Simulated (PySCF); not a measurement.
Geometry relaxation of Si₂NH₅F₂

- system: Si₂NH₅F₂, SMILES N[SiH2][SiH](F)F
- method: PBE0-D3(BJ)/def2-SVP geometry optimisation, gas phase (PySCF 2.14.0)

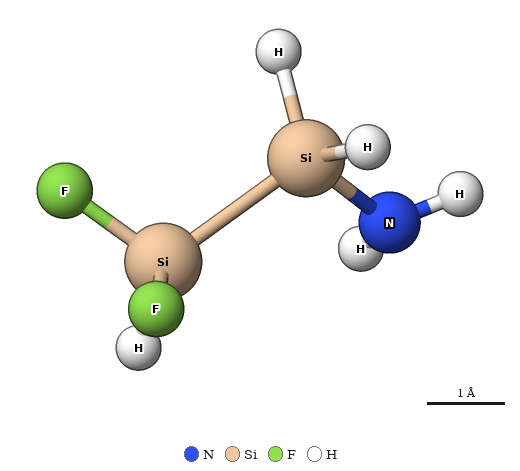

**Figure 1.** The structure as given in the input (ball-and-stick view, seen at a tilt). Bond lengths as drawn: F–Si 1.58 to 1.59 Å, H–N 0.99 to 1.00 Å, H–Si 1.44 to 1.49 Å, N–Si 1.76 Å and Si–Si 2.30 Å.

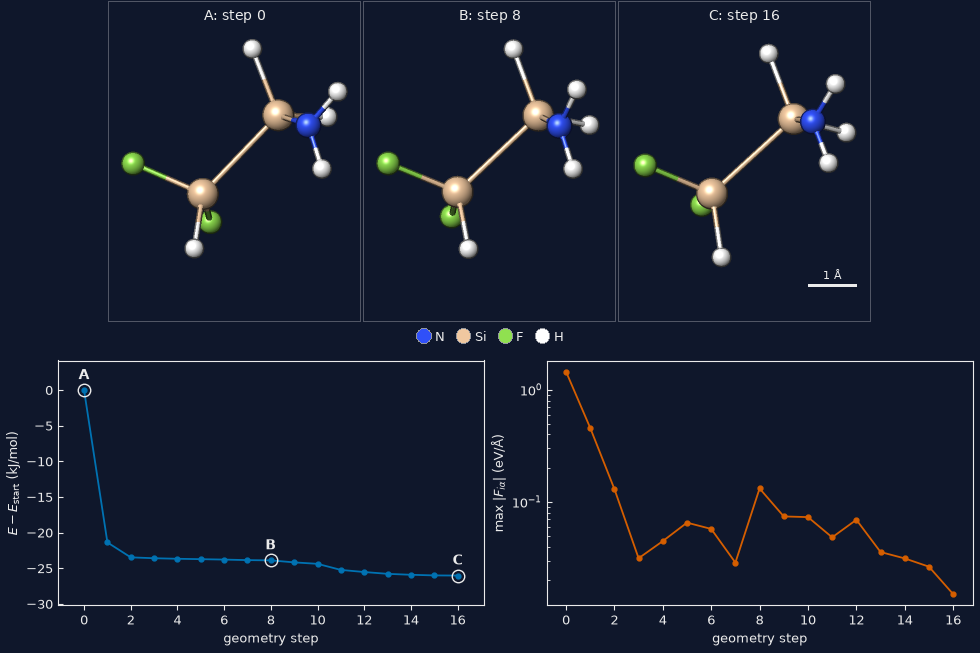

**Figure 2.** Frames of the relaxation (ball-and-stick view, seen at an oblique angle) above the curves, on which the letters mark them (steps are counted from 0).

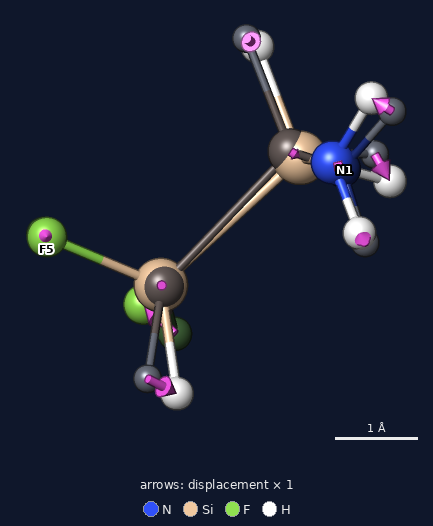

**Figure 3.** Start (faint) and end (solid) with the displacements as pink arrows, at true length (ball-and-stick view, seen at an oblique angle). The two geometries are laid on each other by the best rigid fit. The largest moves after the best rigid fit, 0.57 Å, are those of F4 and F5. By element the largest moves are F 0.57 Å, H 0.51 Å, N 0.14 Å, Si 0.14 Å. Distances before and after: Si3–H10 1.444 → 1.490 Å, Si3–F4 1.579 → 1.622 Å, Si2–Si3 2.300 → 2.342 Å, Si3–F5 1.595 → 1.621 Å. Among the angles that change: Si2–Si3–H10 125.5° → 116.1°, Si3–Si2–H9 114.8° → 109.1°, F4–Si3–F5 101.0° → 106.3°. The energy falls by 26.0 kJ/mol in 16 geometry steps. The largest force component goes from 1.5 to 0.015 eV/Å. (Atoms are counted from 1 in the order of the input.)

The input and output of the run follow.

The input:
```
{"job": {"xc": "PBE0", "basis": "def2-SVP", "d3": "d3bj", "grid": 1, "shake": 0.01, "kind": "geom"}, "charge": 0, "multiplicity": 1}
N      1.656790    -0.745920     0.018690
Si     0.597530     0.651990     0.100850
Si    -1.545010    -0.173630    -0.033360
F     -2.380500     0.777400    -0.976740
F     -2.307710     0.025760     1.353020
H      1.500020    -1.409990    -0.705480
H      2.630570    -0.600120     0.185740
H      0.860670     1.685060    -0.941940
H      0.942700     1.283810     1.406860
H     -1.904630    -1.515290    -0.428690
```

The first line tells a small driver script what to run in PySCF; the rest is the geometry in Å.

Launched with:
```bash
OMP_NUM_THREADS=1 python <driver script> task.json out
```

The program's output:
```
step   0  E = -835.67628255  max force = 0.028207
step   1  E = -835.68441846  max force = 0.008890
step   2  E = -835.68521549  max force = 0.002534
step   3  E = -835.68526215  max force = 0.000613
step   4  E = -835.68529149  max force = 0.000870
step   5  E = -835.68531182  max force = 0.001271
step   6  E = -835.68533448  max force = 0.001118
step   7  E = -835.68536282  max force = 0.000561
step   8  E = -835.68537673  max force = 0.002566
step   9  E = -835.68548369  max force = 0.001446
step  10  E = -835.68556157  max force = 0.001425
step  11  E = -835.68588634  max force = 0.000941
step  12  E = -835.68599906  max force = 0.001351
step  13  E = -835.68609599  max force = 0.000696
step  14  E = -835.68614616  max force = 0.000610
step  15  E = -835.68618000  max force = 0.000514
step  16  E = -835.68618790  max force = 0.000294
optimisation converged
```

Trajectory as extended XYZ (Å, eV, eV/Å), 10 of the 17 frames kept, from step=0 to step=16:
```
10
Properties=species:S:1:pos:R:3:forces:R:3 step=0 energy=-22739.90991
N     1.6568   -0.7459    0.0187   -1.0426   0.7621   0.5240
Si    0.5975    0.6520    0.1008    1.4052  -0.5295   0.1262
Si   -1.5450   -0.1736   -0.0334   -0.0524  -0.0425   0.5621
F    -2.3805    0.7774   -0.9767   -0.6773   1.1272  -1.4505
F    -2.3077    0.0258    1.3530   -0.1767   0.0150   1.3092
H     1.5000   -1.4100   -0.7055    0.0131  -0.6589  -0.6870
H     2.6306   -0.6001    0.1857    0.7523   0.0130   0.0852
H     0.8607    1.6851   -0.9419   -0.2259   0.1683  -0.1896
H     0.9427    1.2838    1.4069   -0.3003   0.1168   0.0912
H    -1.9046   -1.5153   -0.4287    0.3047  -0.9713  -0.3708
10
Properties=species:S:1:pos:R:3:forces:R:3 step=2 energy=-22740.15299
N     1.6181   -0.8242    0.0180   -0.0007   0.0186  -0.0266
Si    0.6590    0.6215    0.0977   -0.0216   0.0222   0.0196
Si   -1.5846   -0.0619   -0.0060   -0.0679   0.0728  -0.0936
F    -2.3995    0.9062   -1.0280    0.0723  -0.0860   0.1303
F    -2.2839    0.0948    1.4485    0.0067   0.0138  -0.0342
H     1.4539   -1.4781   -0.7405    0.0001  -0.0043   0.0055
H     2.6147   -0.7503    0.1987   -0.0127  -0.0260   0.0187
H     0.8808    1.6523   -0.9733    0.0003  -0.0097  -0.0038
H     0.9106    1.2813    1.4140    0.0138   0.0046  -0.0116
H    -1.8190   -1.4629   -0.4551    0.0097  -0.0060  -0.0044
10
Properties=species:S:1:pos:R:3:forces:R:3 step=4 energy=-22740.15506
N     1.6008   -0.8273    0.0153   -0.0031   0.0079  -0.0151
Si    0.6627    0.6320    0.0910    0.0122  -0.0165   0.0036
Si   -1.5781   -0.0544   -0.0075    0.0215  -0.0156   0.0321
F    -2.4058    0.9166   -1.0052   -0.0330   0.0369  -0.0448
F    -2.2718    0.0906    1.4497   -0.0036  -0.0102   0.0241
H     1.4272   -1.4863   -0.7363   -0.0015  -0.0038   0.0012
H     2.5945   -0.7859    0.2172   -0.0036  -0.0049   0.0140
H     0.8914    1.6540   -0.9866    0.0019  -0.0054  -0.0061
H     0.9319    1.2942    1.4019    0.0021   0.0079  -0.0034
H    -1.8027   -1.4548   -0.4656    0.0070   0.0036  -0.0057
10
Properties=species:S:1:pos:R:3:forces:R:3 step=5 energy=-22740.15561
N     1.5890   -0.8329    0.0142   -0.0044  -0.0027  -0.0072
Si    0.6668    0.6361    0.0848    0.0152  -0.0183  -0.0007
Si   -1.5758   -0.0442   -0.0070    0.0449  -0.0330   0.0614
F    -2.4123    0.9313   -0.9911   -0.0506   0.0558  -0.0654
F    -2.2623    0.0864    1.4551   -0.0033  -0.0122   0.0166
H     1.4096   -1.4960   -0.7322    0.0003  -0.0010   0.0013
H     2.5796   -0.8123    0.2323   -0.0012   0.0040   0.0085
H     0.9020    1.6505   -0.9986    0.0031  -0.0059  -0.0066
H     0.9478    1.3022    1.3913   -0.0016   0.0067  -0.0012
H    -1.7943   -1.4425   -0.4749   -0.0024   0.0065  -0.0067
10
Properties=species:S:1:pos:R:3:forces:R:3 step=7 energy=-22740.15700
N     1.5500   -0.8668    0.0190   -0.0064  -0.0282   0.0281
Si    0.6868    0.6362    0.0580   -0.0001   0.0040  -0.0014
Si   -1.5714    0.0056   -0.0044    0.0180  -0.0208   0.0205
F    -2.4314    1.0185   -0.9320   -0.0087   0.0288  -0.0054
F    -2.2268    0.0760    1.4766    0.0109  -0.0029  -0.0164
H     1.3563   -1.5464   -0.7080    0.0049   0.0029  -0.0044
H     2.5249   -0.9061    0.2948    0.0081   0.0147  -0.0092
H     0.9516    1.6132   -1.0526    0.0022  -0.0101  -0.0064
H     1.0075    1.3227    1.3446   -0.0082   0.0021   0.0012
H    -1.7973   -1.3743   -0.5222   -0.0207   0.0094  -0.0066
10
Properties=species:S:1:pos:R:3:forces:R:3 step=9 energy=-22740.16029
N     1.5044   -0.9222    0.0385   -0.0123  -0.0316   0.0639
Si    0.7145    0.6190    0.0194   -0.0105   0.0198   0.0042
Si   -1.5675    0.0793   -0.0059   -0.0488   0.0194  -0.0627
F    -2.4395    1.1700   -0.8352    0.0562  -0.0390   0.0743
F    -2.1708    0.0589    1.4986    0.0306   0.0068  -0.0325
H     1.2991   -1.6245   -0.6624    0.0096   0.0090  -0.0084
H     2.4523   -1.0160    0.3845    0.0121   0.0126  -0.0259
H     1.0192    1.5337   -1.1328    0.0019  -0.0084  -0.0053
H     1.0818    1.3384    1.2753   -0.0129   0.0014   0.0004
H    -1.8434   -1.2578   -0.6059   -0.0259   0.0099  -0.0080
10
Properties=species:S:1:pos:R:3:forces:R:3 step=11 energy=-22740.17125
N     1.4967   -0.9641    0.1035   -0.0165   0.0145   0.0484
Si    0.7199    0.5805   -0.0195    0.0065   0.0070  -0.0474
Si   -1.5766    0.1186   -0.0375   -0.0119  -0.0063  -0.0177
F    -2.4337    1.3294   -0.6940    0.0304   0.0037   0.0352
F    -2.0783   -0.0283    1.4955   -0.0431  -0.0170   0.0480
H     1.3251   -1.6897   -0.5824    0.0075   0.0002  -0.0195
H     2.4413   -1.0232    0.4666    0.0116  -0.0102  -0.0176
H     1.0602    1.4247   -1.2154    0.0121   0.0002   0.0028
H     1.0724    1.3590    1.2047   -0.0156   0.0191  -0.0096
H    -1.9769   -1.1281   -0.7475    0.0189  -0.0113  -0.0226
10
Properties=species:S:1:pos:R:3:forces:R:3 step=12 energy=-22740.17431
N     1.4740   -0.9999    0.1580   -0.0022   0.0240   0.0238
Si    0.7293    0.5501   -0.0647    0.0059  -0.0066  -0.0509
Si   -1.5799    0.1631   -0.0550    0.0160  -0.0493   0.0344
F    -2.4122    1.4742   -0.5179    0.0244   0.0476  -0.0136
F    -2.0055   -0.1415    1.4787   -0.0694   0.0046   0.0465
H     1.3219   -1.7506   -0.5053   -0.0003  -0.0030  -0.0163
H     2.4082   -1.0481    0.5492    0.0062  -0.0149  -0.0112
H     1.1027    1.3143   -1.3042    0.0027  -0.0010   0.0089
H     1.0870    1.3899    1.1163   -0.0091   0.0181  -0.0063
H    -2.0754   -0.9726   -0.8812    0.0259  -0.0196  -0.0153
10
Properties=species:S:1:pos:R:3:forces:R:3 step=14 energy=-22740.17832
N     1.4893   -0.9881    0.1442    0.0060  -0.0007   0.0208
Si    0.7234    0.5557   -0.0482   -0.0072  -0.0051  -0.0055
Si   -1.5817    0.1402   -0.0394    0.0078  -0.0063   0.0247
F    -2.4000    1.4361   -0.5687    0.0053   0.0134   0.0070
F    -2.0584   -0.1099    1.4905   -0.0141  -0.0066  -0.0314
H     1.3318   -1.7273   -0.5314   -0.0027   0.0041  -0.0047
H     2.4350   -1.0326    0.5078    0.0044  -0.0025  -0.0102
H     1.0793    1.3429   -1.2778   -0.0086   0.0005  -0.0049
H     1.0720    1.3900    1.1398    0.0050   0.0037  -0.0033
H    -2.0405   -1.0282   -0.8430    0.0042  -0.0005   0.0075
10
Properties=species:S:1:pos:R:3:forces:R:3 step=16 energy=-22740.17945
N     1.4983   -0.9936    0.1600    0.0038  -0.0017  -0.0008
Si    0.7216    0.5437   -0.0470   -0.0006   0.0003   0.0151
Si   -1.5854    0.1411   -0.0336   -0.0050   0.0096   0.0046
F    -2.3727    1.4662   -0.5388    0.0014  -0.0073  -0.0044
F    -2.0841   -0.1343    1.4841    0.0057  -0.0001  -0.0121
H     1.3381   -1.7342   -0.5141   -0.0045  -0.0022   0.0058
H     2.4555   -1.0229    0.4944    0.0006   0.0037  -0.0024
H     1.0614    1.3152   -1.2914   -0.0055  -0.0006  -0.0040
H     1.0745    1.4004    1.1239    0.0062  -0.0032  -0.0010
H    -2.0571   -1.0029   -0.8637   -0.0023   0.0015  -0.0008
```

Results in brief:

- outcome: converged
- total energy: −835.686188 hartree
- dipole moment: 3.41 D
- point group: C1
- hardware: 1 CPU thread, shared host
- wall time: 53 s
- peak memory: 0.43 GiB

Hardware: one thread of Intel Xeon Platinum 8375C. The machine was shared with other jobs.
